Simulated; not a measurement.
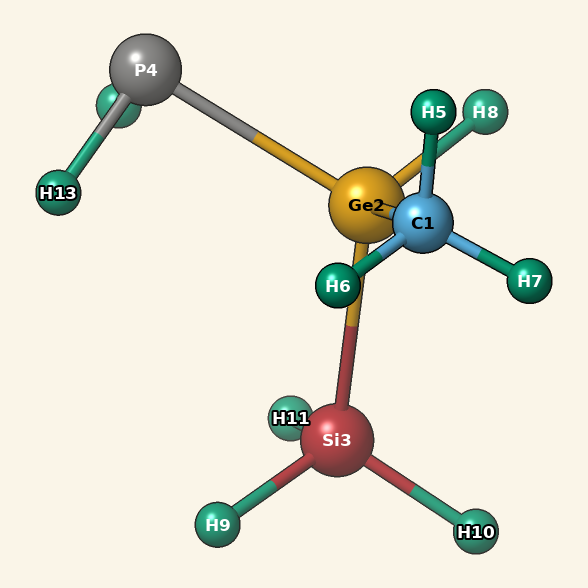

Ge2 lies behind C1. The molecule seen a little off the C1–Ge2 bond, C1 in front. Atoms fade into the background with distance from the viewer. The computed structure is the end point of a PBE-D4/def2-SVP optimisation. No frequency run is at hand to confirm it as a minimum.

What is the torsion angle H5–C1–Ge2–P4? The sign is positive where the front bond must turn clockwise to cover the back bond.

−57°, synclinal (gauche). The bonds about C1–Ge2 are staggered.

Timing: the run behind this (13 atoms in its input) took 9.5 s of wall time on 4 threads of Arm Neoverse V2. The host was shared, and the program was a development build.
